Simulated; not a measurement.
# Changing one interface of Ag/SiC/Ag

The clean Ag/SiC/Ag junction against two with a changed interface. Both electrodes are Ag fcc(111); the barrier is SiC wurtzite(0001) (whole bilayers). In the first transport cell, after relaxation, the nearest pair of electrode and barrier is Ag–C at 2.20 Å, along the normal, at the lower face and Ag–Si at 2.84 Å, at a slant, at the upper one. Added layers are forced onto the same net, whatever their own spacing. All share a net of side 2.934 Å, which strains the lower electrode by +0.0 % and the barrier by -5.1 %, against typed lattice constants near PBE's. The first steps treat the bulk electrodes alone.

Program: an electronic-structure code. Level of theory: PBE DFT, plane waves, PAW files, in the first sound run; inputs show where later runs differ. Results are calculated unless marked as measured.

**1. The starting structure**

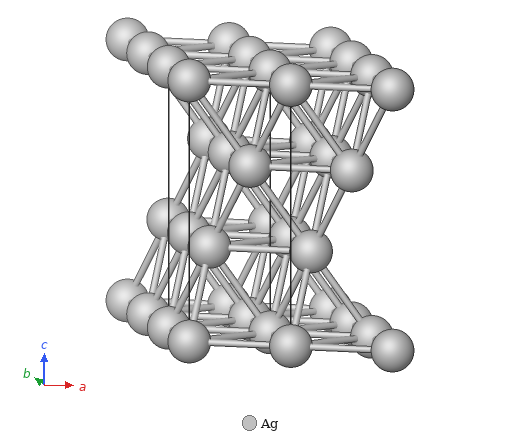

Start, viewed slightly off an axis; silver light grey. 2×3×1 cells are drawn. Some periodic images of atoms are drawn too.

**2. Layer spacing of the electrode**

The electrode is held to the junction's net and relaxed along the normal; its spacing is used for the ideal lead layers.

Contents of input.yaml:

```yaml
crystal:
  lattice:
    - [2.934, 0.0, 0.0]
    - [-1.467, 2.5409185347, 0.0]
    - [0.0, 0.0, 7.1888564137]
  atoms:
    - { symbol: Ag, position: [0.0, 0.0, 0.0] }
    - { symbol: Ag, position: [0.3333333333, 0.6666666667, 0.3333333333] }
    - { symbol: Ag, position: [0.6666666667, 0.3333333333, 0.6666666667] }
kpoints:
  mp_grid: { grid: [18, 18, 4] }
scf:
  occupations: { method: fermi_dirac, width: 0.1 }
  max_iter: 150
hamiltonian:
  xc: pbe
relax:
  f_tol: 0.01
  max_steps: 40
  cell: { fix: [a, b, angles] }
```

Command:

```
$ dft run input.yaml --threads 4 --pin off --max-ram 12288MiB --backend cpu --events-out ev --progress --plain --runs-dir out
```

Numbers of over 12 decimals in the logs are rounded to 6 here.

What it wrote:

```text
Engine: dft, aarch64-unknown-linux-gnu
Pseudopotentials: kind: paw
Pseudopotential: Ag, paw, valence charge 19, recommended cutoff 420 eV (normal), Ag.paw
Functional definition: PBE
  parameter kappa = 0.804
  parameter beta = 0.066725
  exchange = pbe_x(kappa = kappa, mu = beta*pi^2/3)
  correlation = pbe_c(beta = beta)
Crystal: 3 atoms, lattice volume = 53.593 Å³
Basis set: ecut = 420 eV, 1033 PW (Γ), exchange–correlation on 40×40×100 points (8 copies of the dense FFT grid, shifted against one another)
Bands: 35, of which v1, the nominal top of the filled ones, is band 29 counted from 1 (28 counted from 0)
Symmetry: 36 space group operations
Space group: R-3m (ITA 166), of the structure as read, at distance tolerance 3.8e-5 Å
k-points: 138 of 1296
Non-local potential: Ag, projectors of the file, l = 0: 3, l = 1: 2, l = 2: 2, l = 3: 1
PAW form: soft (Blöchl's): semilocal exchange-correlation on the pseudo side does not see the compensation charge
PAW one-centre angular grid: Ag, 590 points (default); XC on 64 Gauss nodes
Initial density: superposition of atomic densities (neutral atoms: chi_scale 0, normalization atom), corrected by the library's trained network
Initial wavefunctions: pseudopotential atomic-orbital guess
Functional: x = pbe(κ = 0.804, μ = 0.219515), c = pbe(β = 0.066725)
SCF iter   1: F=—  HF=-22771.672486 eV  |F-HF|=—  |Δ(HF+E_count)|=         —  Δρ=7.82e-4  dr2=5.73e-5  ethr=1.77e-3  ⟨swp⟩=5.4  Hψ=16288  notcnv=0  defer=41
preconditioner: auto → Kerker (q_TF=auto, 2.756 Å⁻¹)  [metal: Δε(μ)=0.009 eV  Ē_g=11.359 eV  σ=0.100 eV  W_gap=0.02  n_scr=24 (ndim 8)  ℏωp=29.1 eV  f_vac=0.000  D(μ)=0.87/eV (n_scr^D=2)]
SCF iter   2: F=—  HF=-22771.673611 eV  |F-HF|=—  |Δ(HF+E_count)|=   1.13e-3  Δρ=4.30e-4  dr2=1.45e-5  ethr=1.00e-7  ⟨swp⟩=3.0  Hψ=12097  notcnv=0  defer=49
SCF iter   3: F=—  HF=-22771.673721 eV  |F-HF|=—  |Δ(HF+E_count)|=   1.09e-4  Δρ=8.26e-5  dr2=7.68e-7  ethr=2.54e-8  ⟨swp⟩=2.0  Hψ=6988  notcnv=0  defer=49
iter 4 did not close the SCF: its close was put off for the readings that it lacked (scf_convergence_deferred on its scf_iter line)
SCF iter   4: F=-22771.673725 eV  HF=-22771.673725 eV  |F-HF|=4.77e-8  |Δ(HF+E_count)|=   4.16e-6  Δρ=1.15e-5  dr2=2.03e-8  ethr=1.35e-9  ⟨swp⟩=2.0  Hψ=6992  notcnv=0  defer=49
iter 5 did not close the SCF: its close was put off for the readings that it lacked (scf_convergence_deferred on its scf_iter line)
SCF iter   5: F=-22771.673725 eV  HF=-22771.673725 eV  |F-HF|=1.86e-10  |Δ(HF+E_count)|=   5.22e-8  Δρ=1.91e-6  dr2=1.75e-9  ethr=3.56e-11  ⟨swp⟩=2.1  Hψ=6990  notcnv=0  defer=49
SCF iter   6: F=-22771.673725 eV  HF=-22771.673725 eV  |F-HF|=2.91e-11  |Δ(HF+E_count)|=  3.75e-10  Δρ=5.29e-7  dr2=1.31e-10  ethr=3.07e-12  ⟨swp⟩=1.2  Hψ=12238  notcnv=0
SCF 1 converged in 6 iterations: F = -22771.673725 eV  dr2 = 1.31e-10
  greatest PAW one-centre occupation: 1.000 electrons in one spin orbital (limit 2), on the Ag atom at site 2 (counted from 0), in its partial waves of l = 0
relax step   1: F+E_penalty+E_count = -22771.67372511 eV  Δ(F+E_penalty+E_count) = +0.000e0 eV  max|allowed force component| = 3.321e-27 eV/Å  Δτ_max = 0.0000 Å  P = -0.089 GPa  Ω = 53.593 Å³  fix = [a, b, alpha, beta, gamma]  reactions: a -0.020, b -0.020 GPa  (6 SCF iters, dr2 threshold 1.00e-7 eV, accepted)
Crystal: 3 atoms, lattice volume = 53.482 Å³
Basis set: ecut = 420 eV, 1031 PW (Γ), exchange–correlation on 40×40×100 points (8 copies of the dense FFT grid, shifted against one another)
Initial density: handed on by an earlier stage of this run
Initial wavefunctions: those handed on with the density
iter 1 solved again at ethr=5.04e-8 eV; its pass at ethr=3.10e-3 eV (dr2=2.87e-5 eV) is discarded
SCF iter   1: F=—  HF=-22771.673827 eV  |F-HF|=—  |Δ(HF+E_count)|=         —  Δρ=2.10e-4  dr2=2.51e-5  ethr=5.04e-8  ⟨swp⟩=2.1  Hψ=20569  notcnv=0
preconditioner: auto → Kerker (q_TF=auto, 2.757 Å⁻¹)  [metal: Δε(μ)=0.003 eV  Ē_g=11.374 eV  σ=0.100 eV  W_gap=0.01  n_scr=24 (ndim 8)  ℏωp=29.2 eV  f_vac=0.000  D(μ)=0.87/eV (n_scr^D=2)]
SCF iter   2: F=—  HF=-22771.673821 eV  |F-HF|=—  |Δ(HF+E_count)|=   6.40e-6  Δρ=8.66e-5  dr2=3.45e-6  ethr=4.40e-8  ⟨swp⟩=2.4  Hψ=7178  notcnv=0
SCF iter   3: F=—  HF=-22771.673820 eV  |F-HF|=—  |Δ(HF+E_count)|=   6.97e-7  Δρ=3.62e-5  dr2=5.10e-7  ethr=6.05e-9  ⟨swp⟩=1.5  Hψ=5124  notcnv=0
SCF iter   4: F=-22771.673820 eV  HF=-22771.673820 eV  |F-HF|=1.08e-9  |Δ(HF+E_count)|=   2.36e-8  Δρ=7.89e-6  dr2=1.78e-8  ethr=2.26e-10  ⟨swp⟩=4.0  Hψ=15345  notcnv=0
SCF 2 converged in 4 iterations: F = -22771.673820 eV  dr2 = 1.78e-8
relax step   2: F+E_penalty+E_count = -22771.67382001 eV  Δ(F+E_penalty+E_count) = -9.490e-5 eV  max|allowed force component| = 4.622e-27 eV/Å  Δτ_max = 0.0000 Å  P = +0.100 GPa  Ω = 53.482 Å³  energy of the carried Pulay correction = +4.474e-5 eV  fix = [a, b, alpha, beta, gamma]  reactions: a +0.108, b +0.108 GPa  (4 SCF iters, dr2 threshold 1.29e-7 eV, accepted)
Crystal: 3 atoms, lattice volume = 53.512 Å³
iter 1 solved again at ethr=3.71e-9 eV; its pass at ethr=3.10e-3 eV (dr2=2.12e-6 eV) is discarded
SCF iter   1: F=—  HF=-22771.673817 eV  |F-HF|=—  |Δ(HF+E_count)|=         —  Δρ=6.03e-5  dr2=1.96e-6  ethr=3.71e-9  ⟨swp⟩=2.1  Hψ=20360  notcnv=0
preconditioner: auto → Kerker (q_TF=auto, 2.757 Å⁻¹)  [metal: Δε(μ)=0.005 eV  Ē_g=11.372 eV  σ=0.100 eV  W_gap=0.01  n_scr=24 (ndim 8)  ℏωp=29.2 eV  f_vac=0.000  D(μ)=0.87/eV (n_scr^D=2)]
SCF iter   2: F=—  HF=-22771.673816 eV  |F-HF|=—  |Δ(HF+E_count)|=   8.04e-7  Δρ=2.23e-5  dr2=2.24e-7  ethr=3.44e-9  ⟨swp⟩=2.4  Hψ=7312  notcnv=0
SCF iter   3: F=—  HF=-22771.673816 eV  |F-HF|=—  |Δ(HF+E_count)|=   5.58e-8  Δρ=9.20e-6  dr2=3.02e-8  ethr=3.93e-10  ⟨swp⟩=2.1  Hψ=5963  notcnv=0
SCF iter   4: F=-22771.673816 eV  HF=-22771.673816 eV  |F-HF|=1.02e-10  |Δ(HF+E_count)|=  1.13e-10  Δρ=2.04e-6  dr2=1.04e-9  ethr=3.04e-11  ⟨swp⟩=3.7  Hψ=14015  notcnv=0
SCF 3 converged in 4 iterations: F = -22771.673816 eV  dr2 = 1.04e-9
relax step   3: F+E_penalty+E_count = -22771.67381566 eV  Δ(F+E_penalty+E_count) = +4.345e-6 eV  max|allowed force component| = 5.170e-27 eV/Å  Δτ_max = 0.0000 Å  P = +0.049 GPa  Ω = 53.512 Å³  energy of the carried Pulay correction = +3.272e-5 eV  fix = [a, b, alpha, beta, gamma]  reactions: a +0.073, b +0.073 GPa  (4 SCF iters, dr2 threshold 1.73e-8 eV, accepted)
Basis set: ecut = 420 eV, 1031 PW (Γ), exchange–correlation on 40×40×96 points (8 copies of the dense FFT grid, shifted against one another)
Initial wavefunctions: pseudopotential atomic-orbital guess (no wavefunctions were taken with the density)
iter 1 solved again at ethr=6.04e-10 eV; its pass at ethr=3.10e-3 eV (dr2=3.44e-7 eV) is discarded
SCF iter   1: F=—  HF=-22771.673843 eV  |F-HF|=—  |Δ(HF+E_count)|=         —  Δρ=4.86e-6  dr2=2.13e-9  ethr=6.04e-10  ⟨swp⟩=4.0  Hψ=32717  notcnv=0
preconditioner: auto → Kerker (q_TF=auto, 2.757 Å⁻¹)  [metal: Δε(μ)=0.005 eV  Ē_g=11.371 eV  σ=0.100 eV  W_gap=0.01  n_scr=24 (ndim 8)  ℏωp=29.2 eV  f_vac=0.000  D(μ)=0.87/eV (n_scr^D=2)]
SCF iter   2: F=—  HF=-22771.673783 eV  |F-HF|=—  |Δ(HF+E_count)|=   6.04e-5  Δρ=3.00e-6  dr2=9.56e-10  ethr=3.74e-12  ⟨swp⟩=2.0  Hψ=8797  notcnv=0
SCF iter   3: F=—  HF=-22771.673783 eV  |F-HF|=—  |Δ(HF+E_count)|=   1.01e-9  Δρ=6.01e-7  dr2=1.25e-10  ethr=1.68e-12  ⟨swp⟩=2.0  Hψ=7076  notcnv=0
SCF iter   4: F=-22771.673783 eV  HF=-22771.673783 eV  |F-HF|=1.09e-11  |Δ(HF+E_count)|=  3.64e-12  Δρ=1.93e-7  dr2=1.53e-11  ethr=1.00e-12  ⟨swp⟩=4.0  Hψ=20336  notcnv=0
SCF 4 converged in 4 iterations: F = -22771.673783 eV  dr2 = 1.53e-11
relax step   4: F+E_penalty+E_count = -22771.67378275 eV  Δ(F+E_penalty+E_count) = +3.291e-5 eV  max|allowed force component| = 1.125e-28 eV/Å  Δτ_max = 0.0000 Å  P = +0.049 GPa  Ω = 53.512 Å³  fix = [a, b, alpha, beta, gamma]  reactions: a +0.073, b +0.073 GPa  stress off target by 1.32e-4 GPa on what of the cell is left free  SCF on the basis re-selected at this cell (its energy is not comparable with the rows above)  (4 SCF iters)
basis re-selected at this cell: Δ(F+E_penalty+E_count) = +3.291e-5 eV, ΔP = +0.001 GPa vs the last step (what re-selecting the basis moved, of the pressure what is left beyond the Pulay correction that the steps carried, after the strain that the cell walked since its last selection, with what the two solves' SCF thresholds leave and, on support functions, any second-order correction that the steps lacked; it is no measure of the basis error at this ecutwfc). The dense FFT grid was sized anew with the basis: this SCF ran on 20×20×48 points, the steps before it on 20×20×50, so part of this shift can come from that change (see relax.cell in the input reference). [rest of the remark cut]
SCF converged after 4 iterations
Free energy (F): -22771.673783 eV
Harris-Foulkes:  -22771.673783 eV  (|F-HF|=1.09e-11)
Internal energy: -22771.645600 eV  (E = F + TS)
E sigma→0 (E₀):  -22771.659692 eV
Entropy (-TS):   -0.028182 eV (-9.394 meV/atom)
Fermi energy:    16.370244 eV
--- Per-component energies (eV) ---
  E_band       = -751.943401
  E_kinetic    = 1580.948034
  E_local      = -6791.734082  (includes V_loc(G=0)·N_el)
  E_nonlocal   = 240.121739
  E_hartree    = 3078.692217
  E_xc         = -554.176684
  E_vxc        = -704.101746  (∫ρ·V_xc dr)
  E_paw        = -11706.045649  (= ΣΔE_a)
  E_vpaw       = -1234.562429  (= ΣTr[D̂ρ^β])
  E_aug_tail   = 0.000985  (compensation charges beyond the density's cutoff)
  E_ewald      = -8619.452160
  E_smearing   = -0.028182  (= −TS)
  E_closure    = 0.000000  (closes the sum)
  Σ components = -22771.673783   (vs F -22771.673783, Δ=0.00e0)
--- Forces (eV/Å), atoms counted from 1 ---
  atom   1  Ag     0.00000000    -0.00000000    -0.00000000
  atom   2  Ag    -0.00000000     0.00000000     0.00000000
  atom   3  Ag    -0.00000000    -0.00000000     0.00000000
  max |Σ_I F_I| component: 1.00e-28 eV/Å
--- Stress (GPa, compression-positive) ---
        0.073464      -0.000000       0.000000
       -0.000000       0.073464       0.000000
        0.000000       0.000000       0.000132
  P = ⅓ Tr σ = 0.0490 GPa (0.490 kbar)
--- Relaxed structure (3 steps of the walk, 3 accepted, 1 SCFs on fresh bases) ---
  F+E_penalty+E_count = -22771.67378275 eV   max|allowed force component| = 1.125e-28 eV/Å   (the final SCF, on the basis selected at the relaxed cell)
  cell:  # Å, volume = 53.5121 Å³
    - [2.934000, 0, 0]
    - [-1.467000, 2.540919, 0]
    - [0, 0, 7.177955]
  atoms:
    - { symbol: Ag, position: [0, 0, 0] }
    - { symbol: Ag, position: [0.333333, 0.666667, 0.333333] }
    - { symbol: Ag, position: [0.666667, 0.333333, 0.666667] }
```

It took 9.6 s on 4 threads of Arm Neoverse V1, shared host; peak memory 0.47 GiB.

The steps of the relaxation:

| step | energy less that of the first step (eV) | largest force component (eV/Å) | pressure (GPa) | volume (Å³) |
| --- | --- | --- | --- | --- |
| 1 | 0.0000 | 0.0000 | -0.09 | 53.59 |
| 2 | -0.0001 | 0.0000 | 0.10 | 53.48 |
| 3 | -0.0001 | 0.0000 | 0.05 | 53.51 |
| 4* | -0.0001 | 0.0000 | 0.05 | 53.51 |

Relaxation steps marked * repeat the geometry before them on a plane-wave basis chosen anew for their cell, so energy and pressure can jump there.

Forces are held to the 36 operations that the run works with; a distortion that breaks them can't arise in this run.

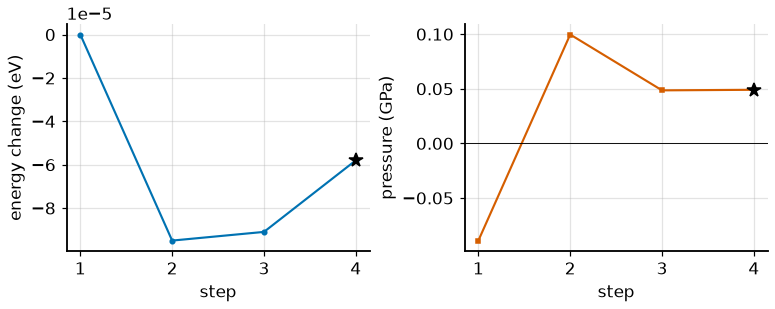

Energy and pressure along the relaxation. Stars mark steps on a basis chosen anew.

```csv
cell as run,before,after,change
a (Å),2.934,2.934,-0.0 %
b (Å),2.934,2.934,-0.0 %
c (Å),7.189,7.178,-0.2 %
volume (Å³/atom),17.86,17.84,-0.2 %
```

Final coordinates:

```xyz
3
Lattice="2.9340 0.0000 0.0000 -1.4670 2.5409 0.0000 0.0000 0.0000 7.1780" Properties=species:S:1:pos:R:3 pbc="T T T"
Ag    0.0000    0.0000    0.0000
Ag    0.0000    1.6939    2.3927
Ag    1.4670    0.8470    4.7853
```

Numbers from this step:

* free energy: -22771.6738 eV
* Fermi energy: 16.37 eV
* pressure: 0.04902 GPa

[end of part 1 of 7]

[Logs are printed without paths, hosts, clocks, repeated set-up lines and the standing remarks that a program may print on its own settings, such as how far it seeks lower states.]

[Hosts, paths, dates, database ids (printed as entryN), source tags and the programs' standing remarks are cut or masked in the printed files.]
